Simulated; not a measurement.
A series of calculations on Si2NH9O

### Relaxation

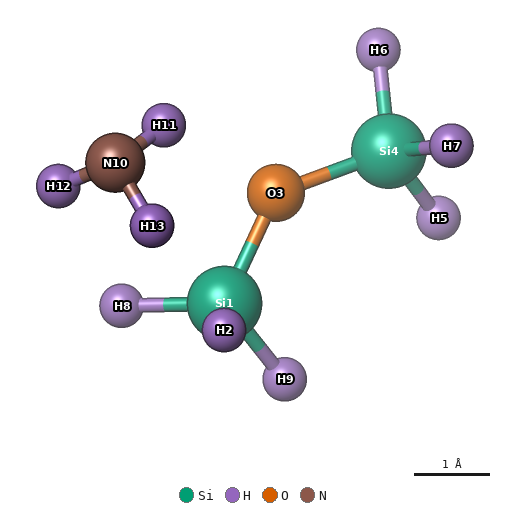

Starting structure of Si2NH9O. A ball-and-stick model, seen at a tilt.

The run was meant to prepare an end point of a later path (reaction) calculation, from a guessed geometry; whether the relaxed structure still is that end point isn't judged here.

The calculation used an electronic-structure code, RKS r2SCAN/6-31G*.

Input file:
```yaml
crystal:
  periodic: [false, false, false]
  atoms:
    - { symbol: Si, position_ang: [-0.101262, -0.128056, -0.037159] }
    - { symbol: H, position_ang: [-0.225312, -0.079459, 1.426464] }
    - { symbol: O, position_ang: [1.481026, -0.260937, -0.518262] }
    - { symbol: Si, position_ang: [2.51332, -1.506019, -0.893098] }
    - { symbol: H, position_ang: [1.801062, -2.566416, -1.658871] }
    - { symbol: H, position_ang: [3.619882, -0.954615, -1.712757] }
    - { symbol: H, position_ang: [3.073614, -2.108045, 0.348037] }
    - { symbol: H, position_ang: [-0.72694, 1.07469, -0.636302] }
    - { symbol: H, position_ang: [-0.834464, -1.332514, -0.526465] }
    - { symbol: "N", position_ang: [1.345191, 2.136982, 1.365973] }
    - { symbol: H, position_ang: [1.96503, 1.64435, 0.728269] }
    - { symbol: H, position_ang: [0.684569, 2.659684, 0.797049] }
    - { symbol: H, position_ang: [0.804385, 1.413856, 1.868022] }
basis:
  gaussian: { orbitals: "6-31G*" }
hamiltonian:
  xc: r2scan
relax:
  f_tol: 0.03
  max_steps: 50
```

Run as
```bash
dft run input.yaml --threads 2 --pin off --max-ram 3072MiB --backend cpu --events-out ev --progress --plain --runs-dir out
```

Q: Where does the relaxation end?

A: The energy falls by 16.5 kJ/mol in 6 accepted moves (7 points after the start). The largest force component goes from 0.73 to 0.029 eV/Å. The line search rejected the trial step at point 4 of the run, counted from 0. The largest move after the best rigid fit is that of H13, 0.59 Å. By element the largest moves are H 0.59 Å, N 0.30 Å, Si 0.25 Å, O 0.17 Å. Near-neighbour distances that change, for instance: Si1–H2 1.470 → 1.488 Å, N10–H13 1.033 → 1.019 Å. Bond angles that change, for instance: Si1–O3–Si4 135.9° → 138.8°.

Step by step:

```tsv
step	E − E(0), kJ/mol	largest force component, eV/Å	note
0	0.00	0.7346	
1	-11.38	0.2924	
2	-14.20	0.2018	
3	-15.60	0.2164	
4	-15.51	0.4743	rejected
5	-16.26	0.1290	
6	-16.39	0.0828	
7	-16.47	0.0294
```

The structure at the end:

```xyz
13

Si   -0.2525   -0.3078   -0.1111
H    -0.4827   -0.3996    1.3562
O     1.3654   -0.3747   -0.4617
Si    2.5079   -1.5042   -0.8677
H     1.8991   -2.5841   -1.6944
H     3.5782   -0.8269   -1.6416
H     3.0959   -2.1117    0.3574
H    -0.8105    0.9714   -0.6171
H    -0.9531   -1.4454   -0.7727
N     1.5729    2.3290    1.3385
H     1.9227    1.6064    0.7110
H     0.8228    2.8007    0.8364
H     1.1339    1.8403    2.1178
```

After the run, drawn alike:

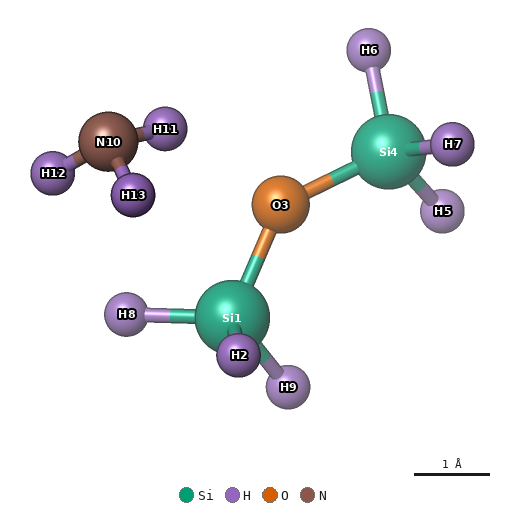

### Relaxation

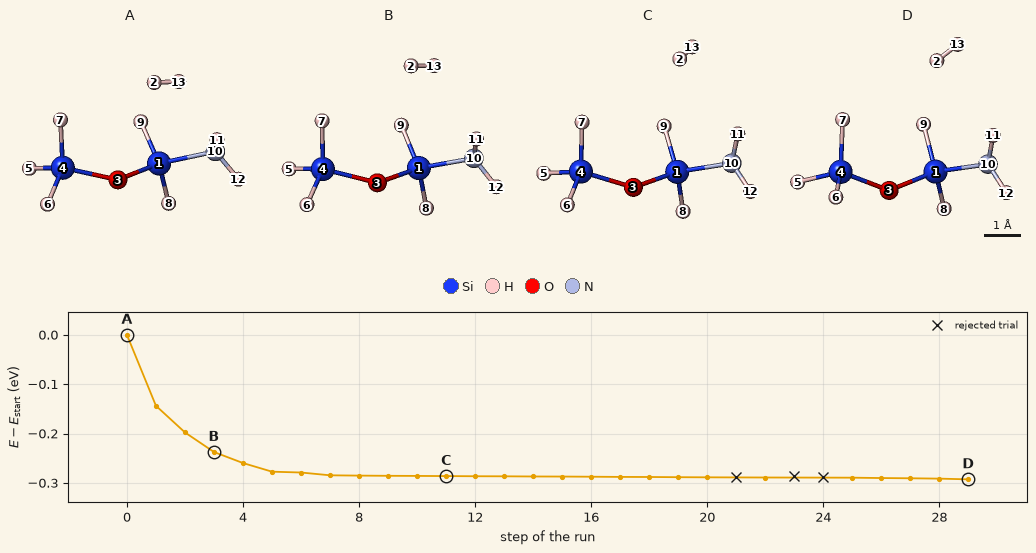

Frames of a relaxation of Si$_{2}$NH$_{9}$O, marked on the history of the run. Style: ball-and-stick. Shown at a tilt.

The run was meant to prepare an end point of a later path (reaction) calculation, from a guessed geometry; whether the relaxed structure still is that end point isn't judged here.

The calculation used RKS r2SCAN/6-31G*.

Input
```yaml
crystal:
  periodic: [false, false, false]
  atoms:
    - { symbol: Si, position_ang: [0.279996, 0.590079, -0.336251] }
    - { symbol: H, position_ang: [1.013505, -0.40183, 2.03124] }
    - { symbol: O, position_ang: [1.710256, -0.109393, -0.801495] }
    - { symbol: Si, position_ang: [2.43483, -1.582883, -0.955875] }
    - { symbol: H, position_ang: [1.592363, -2.534247, -1.733918] }
    - { symbol: H, position_ang: [3.730689, -1.39628, -1.657861] }
    - { symbol: H, position_ang: [2.693789, -2.17637, 0.386581] }
    - { symbol: H, position_ang: [-0.372031, 1.229147, -1.511253] }
    - { symbol: H, position_ang: [-0.604083, -0.472729, 0.204424] }
    - { symbol: "N", position_ang: [0.49613, 1.922319, 0.825037] }
    - { symbol: H, position_ang: [1.290418, 1.912106, 1.454302] }
    - { symbol: H, position_ang: [0.439398, 2.831037, 0.375028] }
    - { symbol: H, position_ang: [0.69484, 0.182544, 2.27094] }
basis:
  gaussian: { orbitals: "6-31G*" }
hamiltonian:
  xc: r2scan
relax:
  f_tol: 0.03
  max_steps: 50
```

Launched with:
```bash
dft run input.yaml --threads 2 --pin off --max-ram 3072MiB --backend cpu --events-out ev --progress --plain --runs-dir out
```

### Describe the path.

H13 moves most after the best rigid fit: 1.24 Å. By element the largest moves are H 1.24 Å, O 0.53 Å, N 0.38 Å, Si 0.30 Å. Near-neighbour distances that change, for instance: Si1–N10 1.780 → 1.717 Å, H2–H13 0.707 → 0.742 Å, Si1–H8 1.488 → 1.482 Å. Among the angles between lasting bonds that change: Si1–N10–H12 111.9° → 120.7°, H9–Si1–N10 111.7° → 106.3°, O3–Si1–H8 109.7° → 105.9°. Among other motions, groups turn about O3–Si4 by about 50°, Si1–N10 by about 40°, Si1–O3 by about 30°. The energy falls by 0.293 eV in 26 accepted moves (29 points after the start). The largest force component goes from 1.3 to 0.0085 eV/Å. The line search rejected the trial steps at points 21, 23, 24 of the run, counted from 0. The forces were under the threshold at step 17 (counted from 0), but the run went on from there. From step 0 to 3: H2 moves most (0.58 Å), energy −0.237 eV. From step 3 to 11: H13 moves most (0.55 Å), energy −0.049 eV. From step 11 to 29: H13 moves most (0.42 Å), energy −0.007 eV.

| step | E − E(0), eV | largest force component, eV/Å | note |
| --- | --- | --- | --- |
| 0 | 0.0000 | 1.2931 |  |
| 1 | -0.1437 | 0.6328 |  |
| 2 | -0.1976 | 0.4588 |  |
| 3 | -0.2373 | 0.3853 |  |
| 4 | -0.2597 | 0.1689 |  |
| 5 | -0.2772 | 0.1107 |  |
| 6 | -0.2789 | 0.2091 |  |
| 7 | -0.2845 | 0.0626 |  |
| 8 | -0.2851 | 0.0944 |  |
| 9 | -0.2855 | 0.0375 |  |
| 10 | -0.2858 | 0.0679 |  |
| 11 | -0.2861 | 0.0380 |  |
| 12 | -0.2864 | 0.0572 |  |
| 13 | -0.2866 | 0.0386 |  |
| 14 | -0.2869 | 0.0304 |  |
| 15 | -0.2871 | 0.0913 |  |
| 16 | -0.2874 | 0.0553 |  |
| 17 | -0.2878 | 0.0271 |  |
| 18 | -0.2879 | 0.1373 |  |
| 19 | -0.2883 | 0.0608 |  |
| 20 | -0.2886 | 0.0266 |  |
| 21 | -0.2885 | 0.1779 | rejected |
| 22 | -0.2890 | 0.0457 |  |
| 23 | -0.2868 | 0.3337 | rejected |
| 24 | -0.2876 | 0.1267 | rejected |
| 25 | -0.2893 | 0.0235 |  |
| 26 | -0.2901 | 0.0342 |  |
| 27 | -0.2905 | 0.1606 |  |
| 28 | -0.2913 | 0.0884 |  |
| 29 | -0.2927 | 0.0085 |  |

### Path

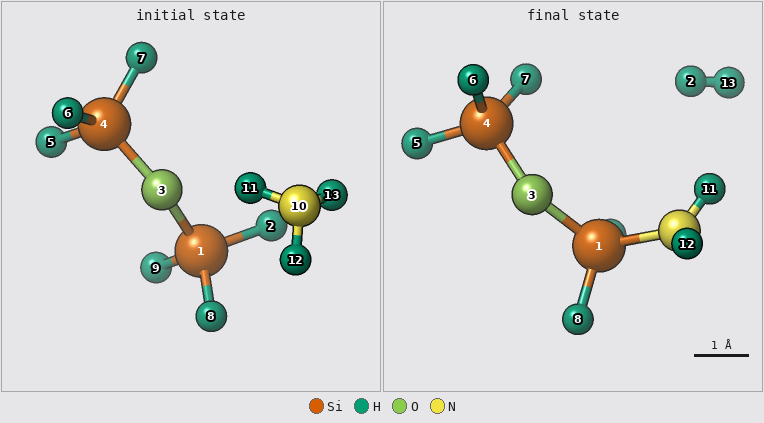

The two relaxed end points of a path for Si₂NH₉O, made up at the start of Si2H6O and NH₃. Style: ball-and-stick. Shown from a free direction.

Computed with RKS r2SCAN/6-31G*.

Settings: 5 movable images; climbing image; force threshold 0.03 eV/Å; iteration limit 60.

Start:
```xyz
13

Si   -0.2519   -0.3096   -0.1130
H    -0.4838   -0.4024    1.3539
O     1.3665   -0.3742   -0.4617
Si    2.5110   -1.5020   -0.8668
H     1.9047   -2.5823   -1.6948
H     3.5815   -0.8229   -1.6390
H     3.0983   -2.1094    0.3587
H    -0.8110    0.9692   -0.6191
H    -0.9502   -1.4478   -0.7762
N     1.5682    2.3288    1.3402
H     1.9198    1.6070    0.7127
H     0.8182    2.7998    0.8374
H     1.1288    1.8392    2.1187
```

End:
```xyz
13

Si    0.1123    0.5596   -0.6180
H     1.4189   -0.2659    2.8249
O     1.4188   -0.2467   -1.2520
Si    2.4073   -1.5416   -1.0052
H     2.0370   -2.6622   -1.9126
H     3.8148   -1.1495   -1.2829
H     2.3172   -2.0285    0.4034
H    -0.6909    1.0068   -1.7802
H    -0.6246   -0.3746    0.2748
N     0.4533    1.9550    0.3218
H     0.7940    1.8679    1.2711
H     0.8060    2.7984   -0.1142
H     1.1360    0.0749    3.4201
```

Question: Predict the minimum-energy path and its barrier.

Answer: The highest point, image 2, lies 1.61 eV above the start and 2.02 eV above the end; the end is at −0.41 eV relative to the start. Image 4 lies below both ends, at −0.43 eV, which points to an intermediate minimum that so few images don't resolve. Breaking: N10–H13 (1.02 → 1.23 at the top → 3.69 Å), Si1–H2 (1.49 → 1.85 at the top → 3.77 Å). Forming: H2–H13 (2.87 → 1.14 at the top → 0.74 Å), Si1–N10 (3.52 → 1.88 at the top → 1.72 Å). The band converged in 43 iterations, with a climbing image at the top. At the top, the vibrational analysis gives one imaginary mode (1388i cm⁻¹), as a transition state must have.

Energies of the converged images:

```
image  path (Å)  E (eV)
    0      0.00   0.000
    1      2.46   0.069
    2      4.92   1.611
    3      7.20  -0.422
    4      9.48  -0.432
    5     11.76  -0.427
    6     14.05  -0.413
```

The geometry at the top of the path:

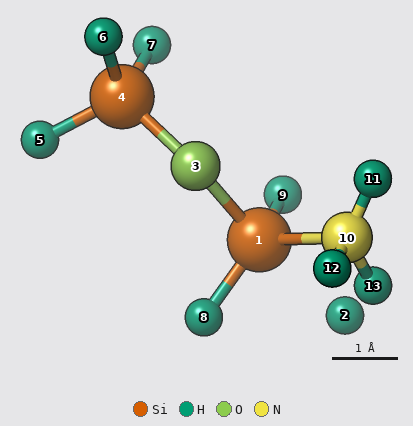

Limits of the set-up: the start holds two separate molecules, 2.4 Å apart at their closest, whose relative position is a soft coordinate and is computed without a dispersion correction.

Wall times: r2SCAN/6-31G* relaxation (2 runs, 13 atoms), 32 s to 1.8 min each; r2SCAN/6-31G* vibrational analysis, 2.6 min; r2SCAN/6-31G* path search (13 atoms), 13 min. They ran on 2 threads of Arm Neoverse V2. Each time covers all that its run computed. The hosts were shared, and the program was a development build.
